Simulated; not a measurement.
**HfS2/HfS2 (1T bilayer): band gap by G0W0 on PBEsol**

How far does one-shot GW move the PBEsol gap of HfS2/HfS2 (1T bilayer)?

Calculated with an electronic-structure code; PBEsol, then G0W0 on it, plane waves, PAW.

## (1) The starting structure

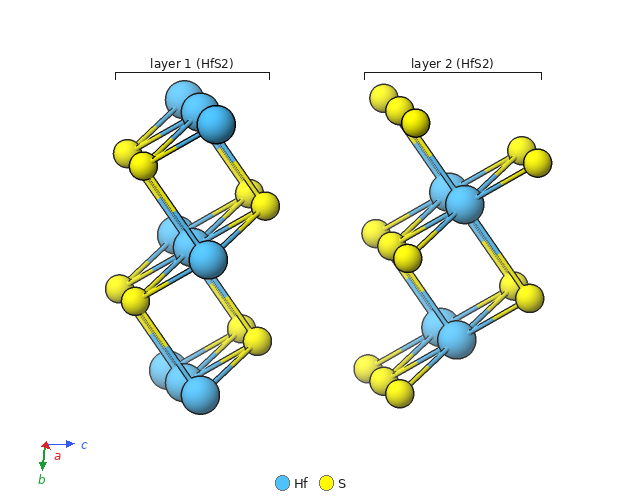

The starting structure, seen from the side, with the c axis across the page (hafnium blue, sulfur yellow). 2×2×1 cells are drawn. Bonds to atoms that aren't drawn are left out. Some periodic images of atoms are drawn too.

The cell holds 6 atoms: 2 Hf and 4 S. Its edges and angles: a = 3.640 Å, b = 3.640 Å, c = 44.800 Å, α = 90.0°, β = 90.0°, γ = 120.0°. Regions: layer 1 (HfS2), 3 atoms (1 Hf and 2 S); layer 2 (HfS2), 3 atoms (1 Hf and 2 S). Vacuum lies along c.

The start is a generated structure, not a measured one. At the settings of the band run the largest force is still 0.08 eV/Å. Spin-orbit coupling is left out unless a step names it. The Coulomb interaction is cut off across the vacuum.

The logs state that the PAW files were generated under PBE.

## (2) Relaxing the structure

The structure is relaxed first.

This step: DFT, PBEsol-D3(BJ), plane waves, PAW; PAW set soft_1.

input.yaml

```yaml
crystal:
  lattice:
    - [3.64, 0.0, 0.0]
    - [-1.82, 3.1523324698, 0.0]
    - [0.0, 0.0, 44.8]
  atoms:
    - { symbol: Hf, position: [0.0, 0.0, 0.4341517857] }
    - { symbol: S, position: [0.3333333333, 0.6666666667, 0.4665178572] }
    - { symbol: S, position: [0.6666666667, 0.3333333333, 0.4017857142] }
    - { symbol: Hf, position: [0.3333333333, 0.6666666667, 0.5658482143] }
    - { symbol: S, position: [0.6666666667, 0.3333333333, 0.5982142858] }
    - { symbol: S, position: [0.0, 0.0, 0.5334821428] }
  periodic: [true, true, false]
kpoints:
  mp_grid: { grid: [6, 6, 1] }
hamiltonian:
  xc: pbesol
  dispersion: d3bj
  pseudopotentials: { kind: paw, paw: { folder: soft_1 }, xc_functional: pbe }
scf:
  occupations: { method: fermi_dirac, width: 0.02 }
relax:
  f_tol: 0.01
  max_steps: 100
  cell: {}
output:
  write_density: true
  write_potential: true
  elf: true
  volumetric_format: npy
```

Run with:

```
$ dft run input.yaml --threads 8 --pin off --max-ram 17510MiB --backend cpu --events-out ev --progress --plain --runs-dir out
```

Numbers of over 12 decimals in the logs are rounded to 6 here.

The log of the run:

```text
Engine: dft, aarch64-unknown-linux-gnu
Pseudopotentials: kind: paw
Pseudopotential: Hf, paw, valence charge 26, recommended cutoff 420 eV (normal), soft_1/Hf.paw
Pseudopotential: S, paw, valence charge 6, recommended cutoff 420 eV (normal), soft_1/S.paw
Functional definition: PBEsol
  exchange = pbesol_x
  correlation = pbesol_c
Crystal: 6 atoms, lattice volume = 514.057 Å³
Basis set: ecut = 420 eV, 9893 PW (Γ), exchange–correlation on 50×50×600 points (8 copies of the dense FFT grid, shifted against one another)
Bands: 46, of which v1, the nominal top of the filled ones, is band 38 counted from 1 (37 counted from 0)
Symmetry: 12 space group operations
Space group: P-3m1 (ITA 164), of the structure as read, at distance tolerance 8.0e-5 Å
k-points: 7 of 36
Non-local potential: Hf, projectors of the file, l = 0: 3, l = 1: 2, l = 2: 2, l = 3: 3
Non-local potential: S, projectors of the file, l = 0: 2, l = 1: 2, l = 2: 1
PAW form: soft (Blöchl's): semilocal exchange-correlation on the pseudo side does not see the compensation charge
PAW frozen core: Hf, regenerated for the run's functional, and the local potential with it (the file was generated under x = pbe(κ = 0.804, μ = 0.219515), c = pbe(β = 0.066725))
PAW frozen core: S, regenerated for the run's functional, and the local potential with it (the file was generated under x = pbe(κ = 0.804, μ = 0.219515), c = pbe(β = 0.066725))
PAW one-centre angular grid: Hf, 590 points (default); XC on 64 Gauss nodes
PAW one-centre angular grid: S, 110 points (default); XC on 64 Gauss nodes
Initial density: superposition of atomic densities (neutral atoms: chi_scale 0, normalization atom)
Initial wavefunctions: pseudopotential atomic-orbital guess
Functional: x = pbesol(κ = 0.804, μ = 0.123457), c = pbesol(β = 0.046)
SCF iter   1: F=—  HF=-34749.696967 eV  |F-HF|=—  |Δ(HF+E_count)|=         —  Δρ=2.58e-2  dr2=5.41e0  ethr=3.10e-3  ⟨swp⟩=17.0  Hψ=2174  notcnv=0
preconditioner: auto → Resta (q_TF=auto, 1.984 Å⁻¹)  ε∞=2.2  [insulator: Δε(μ)=1.926 eV  Ē_g=11.445 eV  σ=0.020 eV  W_gap=1.00  n_scr=28 (ndim 8)  ℏωp=12.7 eV  f_vac=0.723  D(μ)=0.00/eV (n_scr^D=0)  ε∞_Penn≈2.2  vacuum switching on, ρ_ref=9.5e-3 e/Å³]
SCF iter   2: F=—  HF=-34748.154859 eV  |F-HF|=—  |Δ(HF+E_count)|=    1.54e0  Δρ=1.02e-2  dr2=6.22e-1  ethr=3.10e-3  ⟨swp⟩=4.4  Hψ=806  notcnv=0  defer=16
SCF iter   3: F=—  HF=-34748.036958 eV  |F-HF|=—  |Δ(HF+E_count)|=   1.18e-1  Δρ=5.09e-3  dr2=1.33e-1  ethr=8.18e-4  ⟨swp⟩=3.9  Hψ=729  notcnv=0  defer=16
SCF iter   4: F=—  HF=-34748.019349 eV  |F-HF|=—  |Δ(HF+E_count)|=   1.76e-2  Δρ=2.17e-3  dr2=1.42e-2  ethr=1.75e-4  ⟨swp⟩=4.0  Hψ=763  notcnv=0  defer=16
SCF iter   5: F=—  HF=-34748.021364 eV  |F-HF|=—  |Δ(HF+E_count)|=   2.02e-3  Δρ=4.16e-4  dr2=4.27e-3  ethr=1.87e-5  ⟨swp⟩=3.0  Hψ=689  notcnv=0  defer=16
SCF iter   6: F=—  HF=-34748.020678 eV  |F-HF|=—  |Δ(HF+E_count)|=   6.86e-4  Δρ=2.07e-4  dr2=1.09e-3  ethr=5.61e-6  ⟨swp⟩=3.1  Hψ=666  notcnv=0  defer=16
SCF iter   7: F=—  HF=-34748.020587 eV  |F-HF|=—  |Δ(HF+E_count)|=   9.08e-5  Δρ=1.15e-4  dr2=5.84e-5  ethr=1.43e-6  ⟨swp⟩=3.4  Hψ=596  notcnv=0  defer=16
SCF iter   8: F=—  HF=-34748.020567 eV  |F-HF|=—  |Δ(HF+E_count)|=   2.08e-5  Δρ=3.00e-5  dr2=5.23e-6  ethr=7.69e-8  ⟨swp⟩=3.3  Hψ=722  notcnv=0  defer=16
SCF iter   9: F=—  HF=-34748.020571 eV  |F-HF|=—  |Δ(HF+E_count)|=   4.10e-6  Δρ=1.13e-5  dr2=5.50e-7  ethr=6.88e-9  ⟨swp⟩=2.3  Hψ=576  notcnv=0  defer=16
SCF iter  10: F=—  HF=-34748.020572 eV  |F-HF|=—  |Δ(HF+E_count)|=   7.46e-7  Δρ=8.28e-6  dr2=2.46e-7  ethr=1.32e-10  ⟨swp⟩=16.3  Hψ=3631  notcnv=0
SCF iter  11: F=-34748.020572 eV  HF=-34748.020572 eV  |F-HF|=2.84e-9  |Δ(HF+E_count)|=   4.26e-8  Δρ=7.24e-7  dr2=1.83e-9  ethr=1.32e-10  ⟨swp⟩=12.0  Hψ=3232  notcnv=0
SCF 1 converged in 11 iterations: F = -34748.020572 eV  dr2 = 1.83e-9
  greatest PAW one-centre occupation: 0.998 electrons in one spin orbital (limit 2), on the Hf atom at site 3 (counted from 0), in its partial waves of l = 0
relax step   1: F+E_penalty+E_count = -34748.02057152 eV  Δ(F+E_penalty+E_count) = +0.000e0 eV  max|allowed force component| = 3.438e-1 eV/Å  Δτ_max = 0.0000 Å  P = -5.340 N/m  Ω = 514.057 Å³  fix = [c, alpha, beta]  reactions: c -0.000 N/m  (11 SCF iters, dr2 threshold 1.00e-7 eV, accepted)
[...]
relax step   2: F+E_penalty+E_count = -34748.07613460 eV  Δ(F+E_penalty+E_count) = -5.556e-2 eV  max|allowed force component| = 1.808e-1 eV/Å  Δτ_max = 0.1940 Å  P = +1.991 N/m  Ω = 489.672 Å³  energy of the carried Pulay correction = +1.494e-3 eV  fix = [c, alpha, beta]  reactions: c +0.000 N/m  (9 SCF iters, dr2 threshold 6.00e-7 eV, accepted)
[...]
relax step   3: F+E_penalty+E_count = -34748.09931925 eV  Δ(F+E_penalty+E_count) = -2.318e-2 eV  max|allowed force component| = 9.619e-2 eV/Å  Δτ_max = 0.1676 Å  P = +0.318 N/m  Ω = 493.937 Å³  energy of the carried Pulay correction = +1.228e-3 eV  fix = [c, alpha, beta]  reactions: c +0.000 N/m  (8 SCF iters, dr2 threshold 6.00e-7 eV, accepted)
[...]
relax step   4: F+E_penalty+E_count = -34748.10287612 eV  Δ(F+E_penalty+E_count) = -3.557e-3 eV  max|allowed force component| = 3.414e-2 eV/Å  Δτ_max = 0.0462 Å  P = -0.406 N/m  Ω = 495.623 Å³  energy of the carried Pulay correction = +1.123e-3 eV  fix = [c, alpha, beta]  reactions: c -0.000 N/m  (7 SCF iters, dr2 threshold 5.78e-7 eV, accepted)
[...]
relax step   5: F+E_penalty+E_count = -34748.10348614 eV  Δ(F+E_penalty+E_count) = -6.100e-4 eV  max|allowed force component| = 3.112e-3 eV/Å  Δτ_max = 0.0100 Å  P = -0.019 N/m  Ω = 494.581 Å³  energy of the carried Pulay correction = +1.188e-3 eV  fix = [c, alpha, beta]  reactions: c -0.000 N/m  (7 SCF iters, dr2 threshold 1.17e-7 eV, accepted)
[...]
relax step   6: F+E_penalty+E_count = -34748.10233561 eV  Δ(F+E_penalty+E_count) = +1.151e-3 eV  max|allowed force component| = 3.576e-3 eV/Å  Δτ_max = 0.0000 Å  P = -0.023 N/m  Ω = 494.581 Å³  fix = [c, alpha, beta]  reactions: c -0.000 N/m  stress off target by 2.29e-2 N/m on what of the cell is left free  SCF on the basis re-selected at this cell (its energy is not comparable with the rows above)  (8 SCF iters)
basis re-selected at this cell: Δ(F+E_penalty+E_count) = +1.151e-3 eV, ΔP = -0.004 N/m vs the last step (what re-selecting the basis moved, of the pressure what is left beyond the Pulay correction that the steps carried, after the strain that the cell walked since its last selection, with what the two solves' SCF thresholds leave and, on support functions, any second-order correction that the steps lacked; it is no measure of the basis error at this ecutwfc). The dense FFT grid was sized anew with the basis: this SCF ran on 24×24×300 points, the steps before it on 25×25×300, so part of this shift can come from that change (see relax.cell in the input reference). [rest of the remark cut]
WARN: The output density's exchange-correlation potential varies sharply where the density is thin. Do not read a vacuum level from v_tot or v_xc, or from such a field of the output density. On a cell that repeats whose density bears no net charge and no dipole along the vacuum's axis use v_es (v_loc + v_h of the components); under efield.dipole_correction with no amplitude use v_es + v_field, which holds any externa [...]
SCF converged after 8 iterations
Free energy (F): -34748.102336 eV
Harris-Foulkes:  -34748.102336 eV  (|F-HF|=1.89e-10)
Internal energy: -34748.102336 eV  (E = F + TS)
E sigma→0 (E₀):  -34748.102336 eV
Fermi energy:    -5.807008 eV
--- Per-component energies (eV) ---
  E_band       = -1573.285210
  E_kinetic    = 1236.299455
  E_local      = -383419.269133  (includes V_loc(G=0)·N_el)
  E_nonlocal   = 274.886553
  E_hartree    = 190669.677890
  E_xc         = -881.104673
  E_vxc        = -839.305590  (∫ρ·V_xc dr)
  E_paw        = -17523.445162  (= ΣΔE_a)
  E_vpaw       = -165.252143  (= ΣTr[D̂ρ^β])
  E_aug_tail   = 0.000174  (compensation charges beyond the density's cutoff)
  E_ewald      = 174893.621918
  E_disp       = -1.519266  (pairwise vdW)
  E_core_change = 2.749910  (= ΣΔE_core)
  E_smearing   = -0.000000  (= −TS)
  E_closure    = -0.000000  (closes the sum)
  Σ components = -34748.102336   (vs F -34748.102336, Δ=0.00e0)
--- Forces (eV/Å), atoms counted from 1 ---
  atom   1  Hf    -0.00000000     0.00000000     0.00145330
  atom   2  S     -0.00000000     0.00000000     0.00357573
  atom   3  S      0.00000000    -0.00000000    -0.00101757
  atom   4  Hf     0.00000000    -0.00000000    -0.00145330
  atom   5  S     -0.00000000     0.00000000     0.00101757
  atom   6  S      0.00000000    -0.00000000    -0.00357573
  max |Σ_I F_I| component: 3.08e-33 eV/Å
--- 2D stress c σ (N/m, compression-positive) ---
       -0.022926      -0.000000       0.000000
       -0.000000      -0.022926      -0.000000
        0.000000      -0.000000      -0.000000
  P = ½ c Tr σ = -0.0229 N/m
--- Band table (eV; the first three rows and the last of 7) ---
  k-point 0: bands = [... 34 lower, -6.3060, -6.3060, -6.2007, -6.2007, -4.3119, -4.3119, -4.2879, -4.2879, ... 4 higher]
  k-point 1: bands = [... 34 lower, -7.0606, -6.9539, -6.8288, -6.5077, -4.5382, -4.3805, -3.5021, -3.4287, ... 4 higher]
  k-point 2: bands = [... 34 lower, -7.4200, -7.3442, -7.2706, -7.1895, -5.1870, -4.8556, -2.5376, -2.4621, ... 4 higher]
  k-point 6: bands = [... 34 lower, -8.2954, -8.2633, -7.8632, -7.8632, -3.4939, -3.4939, -2.8262, -2.6648, ... 4 higher]
--- Relaxed structure (5 steps of the walk, 5 accepted, 1 SCFs on fresh bases) ---
  F+E_penalty+E_count = -34748.10233561 eV   max|allowed force component| = 3.576e-3 eV/Å   (the final SCF, on the basis selected at the relaxed cell)
  cell:  # Å, volume = 494.5814 Å³
    - [3.570381, 0.0, 0]
    - [-1.785190, 3.092041, 0]
    - [0, 0, 44.8]
  atoms:
    - { symbol: Hf, position: [4.566628459772647e-19, 9.133256919545368e-19, 0.435888] }
    - { symbol: S, position: [0.333333, 0.666667, 0.468252] }
    - { symbol: S, position: [0.666667, 0.333333, 0.403466] }
    - { symbol: Hf, position: [0.333333, 0.666667, 0.564112] }
    - { symbol: S, position: [0.666667, 0.333333, 0.596534] }
    - { symbol: S, position: [-4.559799202479474e-19, -9.11959840495905e-19, 0.531748] }
```

Elapsed: 14 s, on 8 threads of Arm Neoverse V1, shared host; peak memory 1.1 GiB.

The steps of the relaxation:

```csv
step,energy less that of the first step (eV),largest force component (eV/Å),volume (Å³)
1,0.0000,0.3438,514.06
2,-0.0556,0.1808,489.67
3,-0.0787,0.0962,493.94
4,-0.0823,0.0341,495.62
5,-0.0829,0.0031,494.58
6*,-0.0818,0.0036,494.58
```

Relaxation steps marked * repeat the geometry before them on a plane-wave basis chosen anew for their cell, so energy and pressure can jump there.

The run keeps the 12 symmetry operations that it works with, so distortions that break them were not tested.

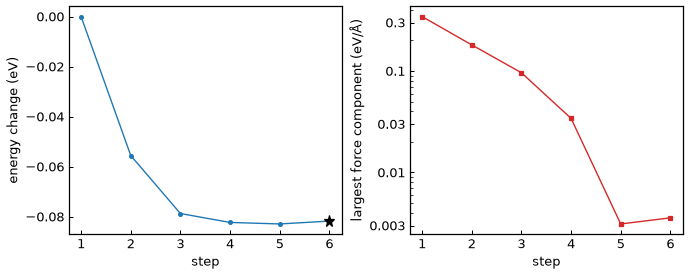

Energy and largest force along the relaxation. Stars mark steps on a basis chosen anew.

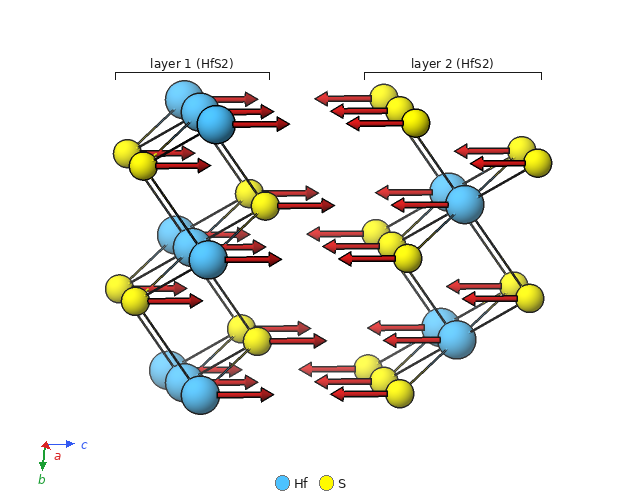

Displacements in the relaxation, exaggerated, measured against the changing cell; the longest in the cell stands for 0.08 Å. Bonds to atoms that aren't drawn are left out. 2×2×1 cells are drawn. Some periodic images of atoms are drawn too.

```csv
cell as run,before,after,change
a (Å),3.640,3.570,-1.9 %
b (Å),3.640,3.570,-1.9 %
```

The atoms that moved most (Å, along periodic axes as changes of fractional coordinates times the final cell, across vacuum about the mean position):

```csv
atom,dx,dy,dz,length
Hf4,0.000,0.000,-0.078,0.078
Hf1,0.000,0.000,0.078,0.078
S2,0.000,0.000,0.078,0.078
S6,0.000,0.000,-0.078,0.078
S3,0.000,0.000,0.075,0.075
S5,0.000,0.000,-0.075,0.075
```

Final coordinates:

```xyz
6
Lattice="3.5704 0.0000 0.0000 -1.7852 3.0920 0.0000 0.0000 0.0000 44.8000" Properties=species:S:1:pos:R:3
Hf    0.0000    0.0000   19.5278
S     0.0000    2.0614   20.9777
S     1.7852    1.0307   18.0753
Hf    0.0000    2.0614   25.2722
S     1.7852    1.0307   26.7247
S     0.0000    0.0000   23.8223
```

The program's warnings for this run: xc potential rough in thin density.

## (3) The PBEsol band structure

Levels along a band path and on the mesh show where this functional puts the band edges.

This step: DFT, PBEsol, plane waves, PAW; PAW set soft_1.

The cell differs from the one that the last finished run ended in (c 44.800 → 40.500 Å).

input.yaml

```yaml
crystal:
  lattice:
    - [3.5703808784, 0.0, 0.0]
    - [-1.7851904392, 3.0920405419, 0.0]
    - [0.0, 0.0, 40.5]
  atoms:
    - { symbol: Hf, position: [0.0, 0.0, 0.4290814333] }
    - { symbol: S, position: [0.3333333333, 0.6666666667, 0.4648810298] }
    - { symbol: S, position: [0.6666666667, 0.3333333333, 0.393216192] }
    - { symbol: Hf, position: [0.3333333333, 0.6666666667, 0.5709185667] }
    - { symbol: S, position: [0.6666666667, 0.3333333333, 0.606783808] }
    - { symbol: S, position: [0.0, 0.0, 0.5351189702] }
  periodic: [true, true, false]
kpoints:
  mp_grid: { grid: [6, 6, 1] }
  band_path:
    path:
      - [0, 0, 0]
      - [0.5, 0, 0]
      - [0.3333333333333, 0.3333333333333, 0]
      - [0, 0, 0]
    npoints: 10
hamiltonian:
  xc: pbesol
  pseudopotentials: { kind: paw, paw: { folder: soft_1 }, xc_functional: pbe }
scf:
  occupations: { method: fermi_dirac, width: 0.02 }
  n_extra_bands: 6
output:
  eigenvalues: true
  forces: true
  stress: true
  write_density: true
  write_potential: true
  elf: true
  volumetric_format: npy
```

The log of the run:

```text
[...]
Crystal: 6 atoms, lattice volume = 447.110 Å³
Basis set: ecut = 420 eV, 8637 PW (Γ), exchange–correlation on 48×48×576 points (8 copies of the dense FFT grid, shifted against one another)
Bands: 44, of which v1, the nominal top of the filled ones, is band 38 counted from 1 (37 counted from 0)
Symmetry: 12 space group operations
[...]
k-points: 7 of 36
[...]
SCF iter   1: F=—  HF=-34748.150851 eV  |F-HF|=—  |Δ(HF+E_count)|=         —  Δρ=2.71e-2  dr2=4.90e0  ethr=3.10e-3  ⟨swp⟩=14.3  Hψ=2068  notcnv=0
[...]
SCF iter  10: F=-34746.583095 eV  HF=-34746.583095 eV  |F-HF|=8.50e-9  |Δ(HF+E_count)|=   9.80e-8  Δρ=2.14e-6  dr2=2.65e-8  ethr=1.32e-10  ⟨swp⟩=29.3  Hψ=4091  notcnv=0
SCF 1 converged in 10 iterations: F = -34746.583095 eV  dr2 = 2.65e-8
[...]
NSCF: frozen V_eff on 31 k-points
[...]
SCF converged after 10 iterations
Free energy (F): -34746.583095 eV
[...]
Internal energy: -34746.583095 eV  (E = F + TS)
E sigma→0 (E₀):  -34746.583095 eV
Fermi energy:    -5.807374 eV
[...]
--- Forces (eV/Å), atoms counted from 1 ---
  atom   1  Hf     0.00000000     0.00000000    -0.07655516
  atom   2  S      0.00000000     0.00000000    -0.02835292
  atom   3  S      0.00000000    -0.00000000    -0.05797726
  atom   4  Hf    -0.00000000    -0.00000000     0.07655516
  atom   5  S      0.00000000     0.00000000     0.05797726
  atom   6  S      0.00000000    -0.00000000     0.02835292
  max |Σ_I F_I| component: 1.45e-18 eV/Å
--- 2D stress c σ (N/m, compression-positive) ---
        2.231118       0.000000       0.000000
        0.000000       2.231118       0.000000
        0.000000       0.000000       0.000000
  P = ½ c Tr σ = 2.2311 N/m
--- Band table (eV; the first three rows and the last of 7) ---
  k-point 0: bands = [... 34 lower, -6.3063, -6.3063, -6.2011, -6.2011, -4.3123, -4.3123, -4.2882, -4.2882, ... 2 higher]
  k-point 1: bands = [... 34 lower, -7.0609, -6.9543, -6.8292, -6.5080, -4.5386, -4.3809, -3.5024, -3.4290, ... 2 higher]
  k-point 2: bands = [... 34 lower, -7.4203, -7.3445, -7.2710, -7.1899, -5.1873, -4.8560, -2.5379, -2.4625, ... 2 higher]
  k-point 6: bands = [... 34 lower, -8.2958, -8.2636, -7.8636, -7.8636, -3.4943, -3.4943, -2.8266, -2.6652, ... 2 higher]
```

It took 4.9 s on 8 threads; peak memory 1.2 GiB; 35 s of CPU time.

In the SCF lines HF is the Harris–Foulkes energy and dr2 the Hartree energy of the density residual, in eV; the loop may stop once dr2 is under the threshold and the program's other checks hold. Hψ counts applications of the Hamiltonian.

Numbers from this step:

| Item | Value |
| --- | --- |
| filled bands | 38 |
| gap | 0.7954 eV |
| valence top at | Γ |
| conduction bottom at | M |
| least direct gap | 1.845 eV |
| cell height | 40.5 Å |
| thickness between outer atoms | 8.649 Å |
| ionisation potential (top face) | 6.201 eV |
| electron affinity (top face) | 5.406 eV |

Over mesh and path the gap is 0.795 eV, from k = Γ to k = (0.500, 0.000, 0.000). The least direct gap found is 1.845 eV, at k = (0.500, 0.000, 0.000). The program's warnings for this run: xc potential rough in thin density.

The electronic bands at the labelled points (eV, zero at the top of the highest nominally filled band):

```csv
point,band 35,band 36,band 37,band 38,band 39,band 40,band 41,band 42
Γ,-0.11,-0.11,0.00,0.00,1.89,1.89,1.91,1.91
M,-1.58,-1.34,-1.23,-1.05,0.80,1.15,4.16,4.17
K,-2.09,-2.06,-1.66,-1.66,2.71,2.71,3.37,3.54
Γ,-0.11,-0.11,0.00,0.00,1.89,1.89,1.91,1.91
```

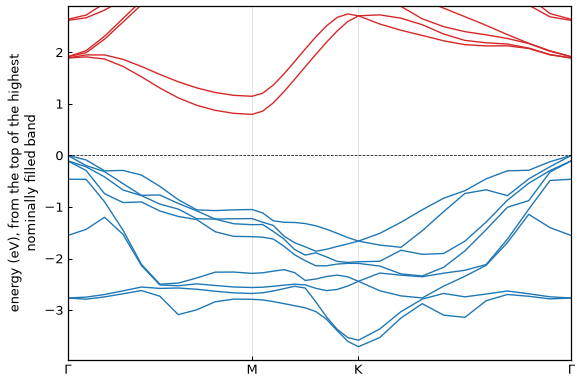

Electronic bands along the path; lines of filled and empty bands in two colours.

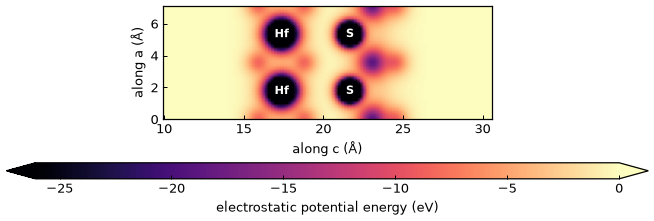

Electrostatic potential energy in the ca plane at fractional y = 0.000, with atoms of Hf and S within 0.2 Å of it. With pseudopotentials it is smooth inside the atoms' cores, unlike the true potential. The map starts off the cell's origin, so that atoms lie inside it. The far vacuum is left out of the map.

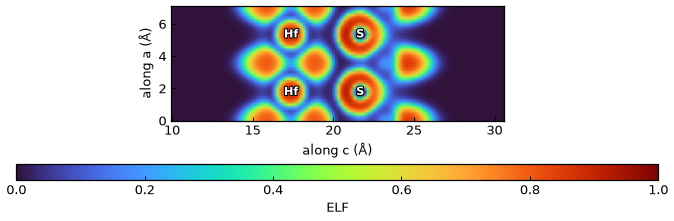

ELF in the ca plane at fractional y = 0.000, with atoms of Hf and S within 0.2 Å of it. It is the smooth field of the valence electrons, not physical close to the nuclei. The map starts off the cell's origin, so that atoms lie inside it. The far vacuum is left out of the map.

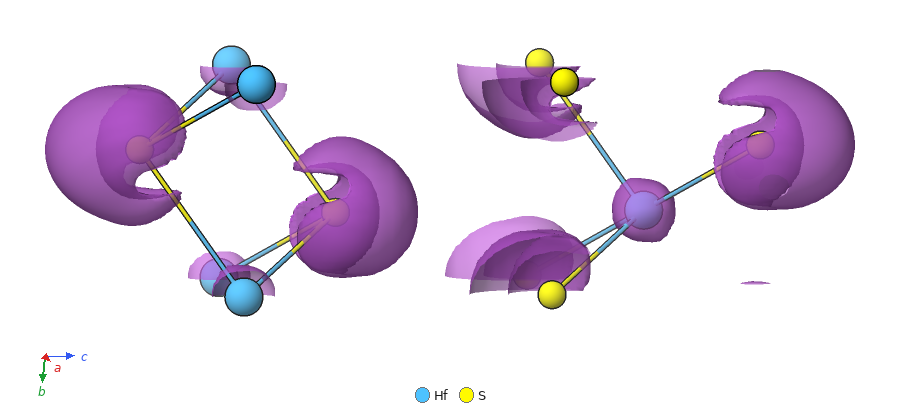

Surface of ELF = 0.84. Bonds to atoms that aren't drawn are left out.

[end of part 1 of 2]

[Paths, hosts, dates, memory and timing lines, banners, echoed tables and standing remarks are left out of the program output.]

[Logs are printed without paths, hosts, clocks, repeated set-up lines and the standing remarks that a program may print on its own settings, such as how far it seeks lower states.]

[Runs of the session that timed out or met a known fault of the program may be left out.]

[Cells called generated may have been cut or substituted from an entry of the Crystallography Open Database or the Materials Project.]

[Hosts, paths, dates, database ids (printed as entryN), source tags and the programs' standing remarks are cut or masked in the printed files.]
